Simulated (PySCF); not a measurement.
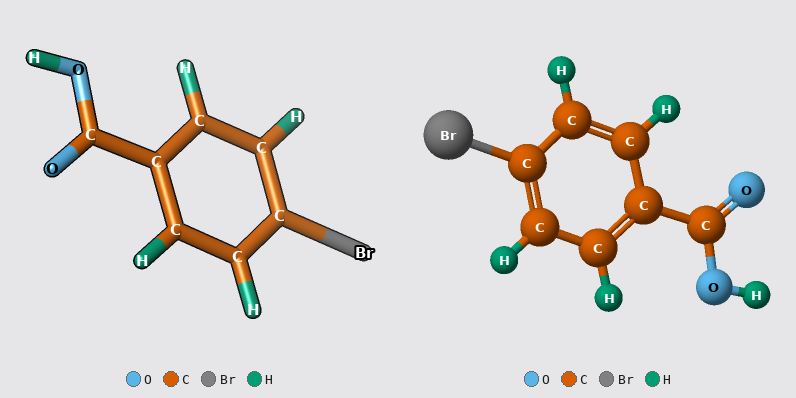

Two views of one molecule.

The computed structure is the end point of a PBE0-D3(BJ)/def2-SVP optimisation. No frequency run is at hand to confirm it as a minimum.

What does the picture show?

Formula C₇H₅BrO₂. As SMILES it reads `O=C(O)c1ccc(Br)cc1`. Independent rings (smallest set): 1 of 6 members, 1 of them aromatic. Among its groups: carboxylic acid, C–Br bond. The point group is Cs. All atoms lie on one plane. Coordination: 7 C trigonal planar; 1 O bent.

More results for the same structure follow; atom numbers are the same in all pictures, views and colours differ.

Charges

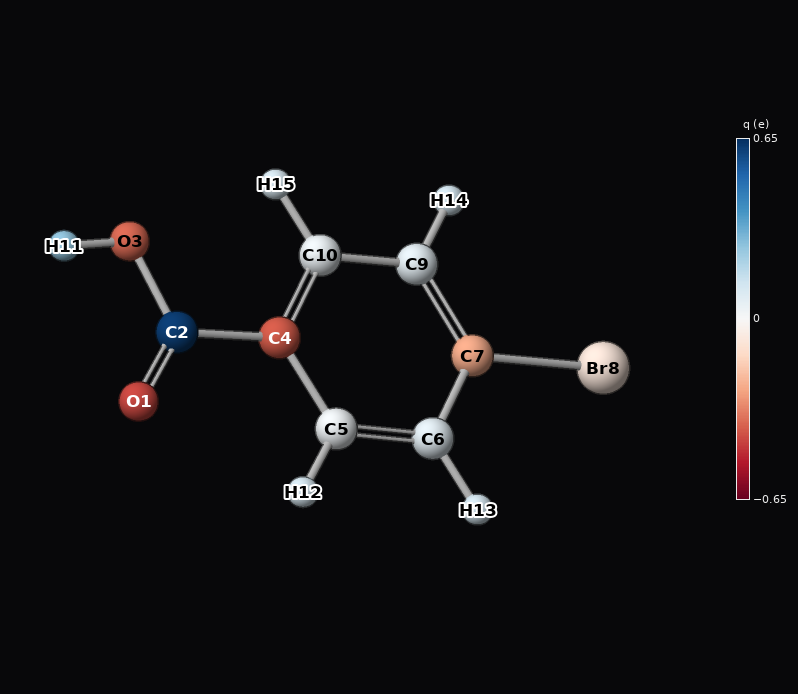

Atoms are coloured by their Mulliken charges. No frequency run is at hand to confirm it as a minimum. Level of theory: PBE0/pcSseg-1 in benzene (IEF-PCM) (PySCF 2.14.0).

Question: Which atom carries the highest charge (most positive or least negative)?

Answer: C2 (0.61 e).

Question: And the lowest?

Answer: O1 (−0.43 e).

Give the Mulliken charges atom by atom.

```json
{"atom": "O1", "value (e)": "−0.43"}
{"atom": "C2", "value (e)": "0.61"}
{"atom": "O3", "value (e)": "−0.37"}
{"atom": "C4", "value (e)": "−0.39"}
{"atom": "C5", "value (e)": "0.03"}
{"atom": "C6", "value (e)": "0.07"}
{"atom": "C7", "value (e)": "−0.24"}
{"atom": "Br8", "value (e)": "−0.07"}
{"atom": "C9", "value (e)": "0.07"}
{"atom": "C10", "value (e)": "0.04"}
{"atom": "H11", "value (e)": "0.26"}
{"atom": "H12", "value (e)": "0.11"}
{"atom": "H13", "value (e)": "0.11"}
{"atom": "H14", "value (e)": "0.11"}
{"atom": "H15", "value (e)": "0.11"}
```

Ring current

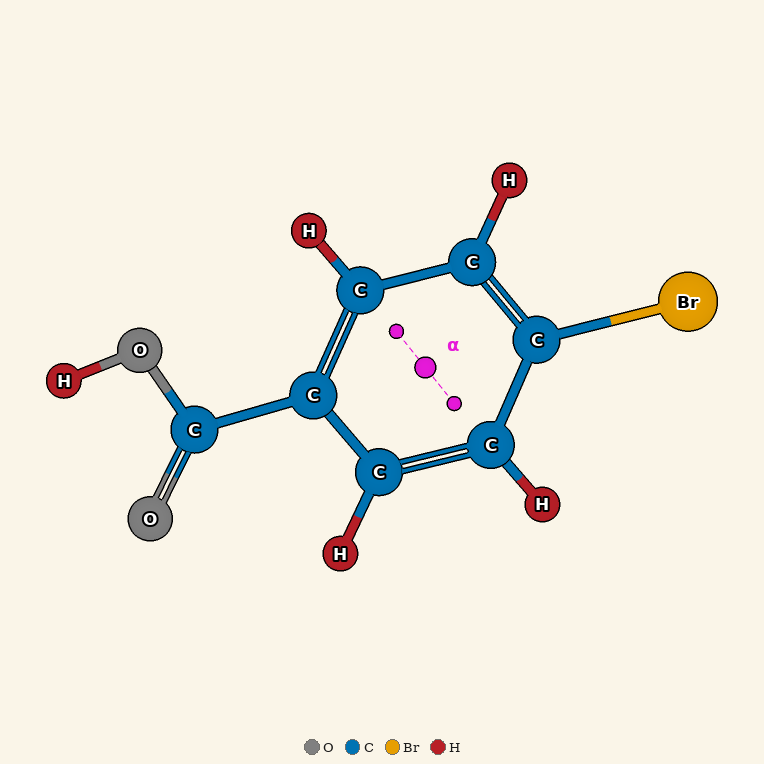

The small points mark where nucleus-independent chemical shifts (NICS) were computed: at the centre of each lettered ring and 1 Å above and below it. No frequency run is at hand to confirm it as a minimum. Properties computed with GIAO PBE0/pcSseg-1 NMR shielding, non-relativistic, IEF-PCM chloroform (PySCF 2.14.0).

Give NICS(0), NICS(1) and the out-of-plane component NICS(1)zz for each ring (means of the two sides).

```csv
ring,members,NICS(0),NICS(1),NICS(1)zz
α,C6,−8.4,−10.8,−25.7
```

Values in ppm.

Question: What do the values say about the ring currents?

Answer: Ring α: diatropic, as in an aromatic ring. NICS is one index among several.

NMR shielding

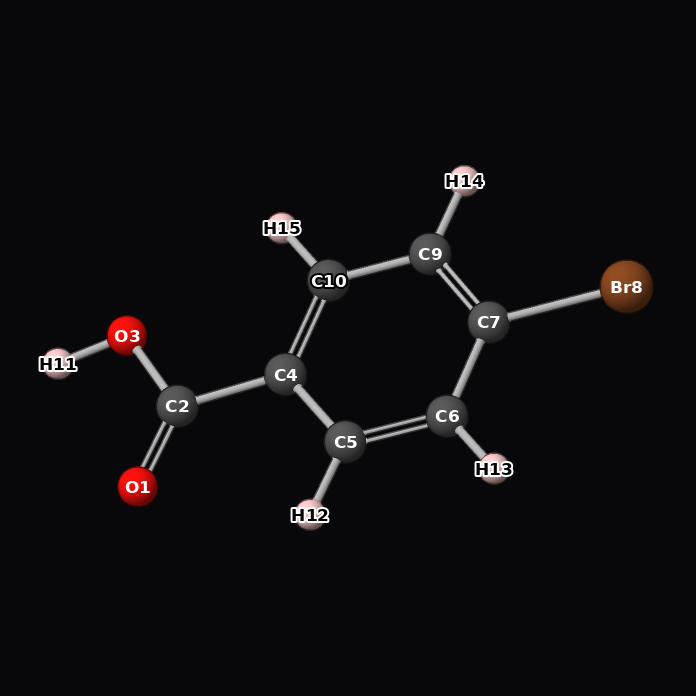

The questions are on isotropic NMR shieldings of the O atoms. No frequency run is at hand to confirm it as a minimum. Method: GIAO PBE0/pcSseg-1 NMR shielding, non-relativistic, IEF-PCM benzene (PySCF 2.14.0).

List the isotropic NMR shieldings of the O atoms.

```
atom  σ (ppm)
  O1    −63.0
  O3    133.8
```

Mulliken values depend strongly on the basis set and can even reverse the polarity of a bond.

Wall time of the runs with 15 atoms in the input: PBE0/pcSseg-1 NMR shielding (2 runs), 1.8 to 1.9 min each; PBE0-D3(BJ)/def2-SVP geometry optimisation, 7.3 min. They ran on one thread (processor not recorded). Each time covers all that its run computed.
